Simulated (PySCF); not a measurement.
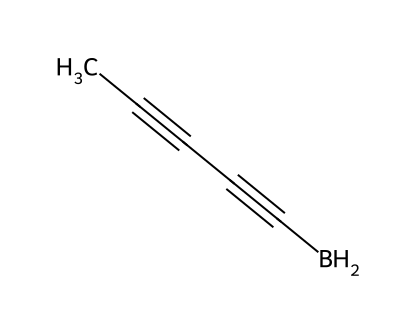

(Drawn from a calculation with PySCF.)

2D structure.

Q: Give its SMILES.

A: BC#CC#CC

Q: What is the molecular formula?

A: C5H5B.

Time and hardware: the PBE0-D3(BJ)/def2-SVP geometry optimisation behind this (11 atoms in its input) took 29 s of wall time on one thread of Arm Neoverse V1, with a peak memory of 0.43 GiB. The host was shared, so the time is rough.
